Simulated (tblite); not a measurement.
**SiSbH4SOF: polarizability calculation**

- system: SiSbH4SOF, SMILES O[SiH](F)[SbH][SH]
- method: GFN1-xTB, R-SCC (tblite 0.8.0)

The geometry: force field.

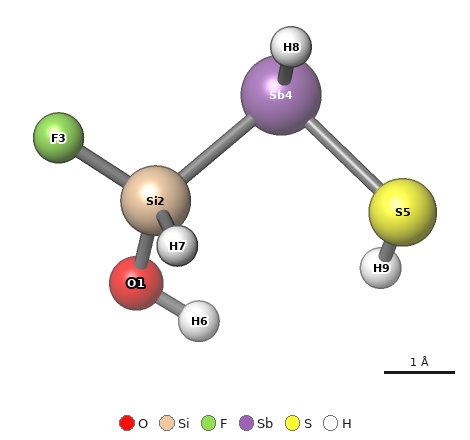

The structure as given in the input (ball-and-stick view, seen at a tilt; atoms are numbered from 1 in the order of the input). Sticks mark near contacts.

### Input file (job.py)
```python
import json
import numpy as np
from tblite.interface import Calculator
from tblite.library import ffi
from tblite.interface import symbols_to_numbers

geometry = """
O      1.346200     1.487300    -0.256400
Si     1.111900    -0.154100     0.008800
F      2.420400    -0.969400    -0.622200
Sb    -0.899200    -0.961300    -1.138200
S     -2.390900     0.079200     0.544100
H      0.505200     1.958600     0.159700
H      1.037600    -0.400900     1.458800
H     -0.893300    -2.471800    -0.249000
H     -2.149400     1.386100     0.077300
"""
lines = [l.split() for l in geometry.strip().splitlines()]
symbols = [l[0] for l in lines]
numbers = np.array(symbols_to_numbers(symbols))
positions = np.array([l[1:4] for l in lines], float) / 0.5291772

def dipole(field):
    xtb = Calculator("GFN1-xTB", numbers, positions, charge=0, uhf=0)
    xtb.set("verbosity", 0)
    xtb.set("accuracy", 0.01)
    xtb.add("electric-field", ffi.new("double[3]", list(field)))
    return xtb.singlepoint()

F = 0.001  # field step, atomic units
wfn = dipole([0.0, 0.0, 0.0])
alpha = np.array([(dipole(F * v).get('dipole') - dipole(-F * v).get('dipole')) / (2 * F) for v in np.eye(3)])
print(f"E = {wfn.get('energy'):.8f} Eh")
print("polarizability tensor (bohr^3)")
for row in alpha:
    print("".join(f"{v:12.4f}" for v in row))
w = np.linalg.eigvalsh((alpha + alpha.T) / 2)
print("principal values", np.round(w, 3), " isotropic %.3f" % w.mean())
out = {k: np.asarray(wfn.get(k)).tolist() for k in ("energy", "gradient", "charges", "dipole", "orbital-energies", "orbital-occupations")}
out.update(symbols=symbols, positions=(positions * 0.529177210903).tolist(), alpha=alpha.tolist())
json.dump(out, open("results.json", "w"))
```

Machine: 1 thread of Arm Neoverse V1, 24 GiB of memory available, shared host.

Run as:
```bash
python job.py
```

### Log
```
E = -20.23649349 Eh
polarizability tensor (bohr^3)
    101.3740     -5.6406     -8.6747
     -5.6408    100.1763      3.6188
     -8.6749      3.6187     81.0329
principal values [ 77.736  95.548 109.299]  isotropic 94.194
```

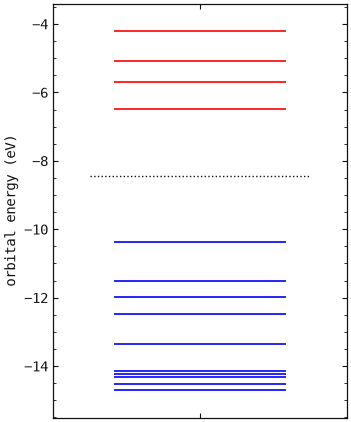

Orbital energies near the frontier; the dotted line parts filled from empty levels, and levels within 0.02 eV of each other stand side by side. Highest filled −10.38 eV, lowest empty −6.50 eV, 3.88 eV apart.

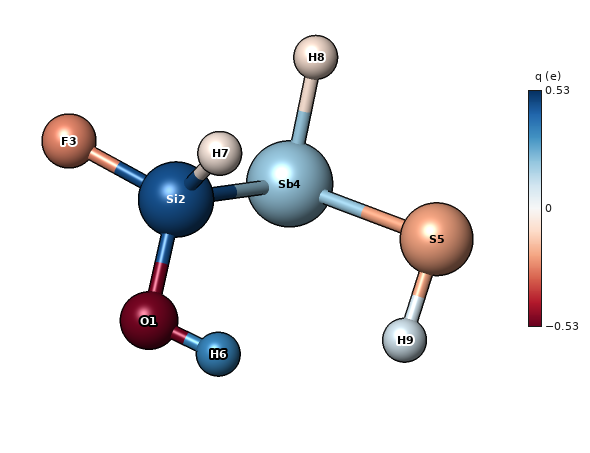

Mulliken charges, as the colour of each atom (ball-and-stick view, seen at a tilt; atoms are numbered from 1 in the order of the input). By element: O −0.51, Si +0.46, F −0.25, Sb +0.20, S −0.21 and H −0.08 to +0.35 e.

### Key numbers

```tsv
quantity	value
outcome	converged
total energy	−20.236493 hartree
basis functions	43
largest force	3.450 eV/Å
HOMO	−10.38 eV
LUMO	−6.50 eV
dipole moment	3.38 D
peak memory	0.11 GiB
```

The tblite run behind this (9 atoms in its input) took 0.18 s (wall time) on one thread of Arm Neoverse V1. The machine was shared with other jobs.
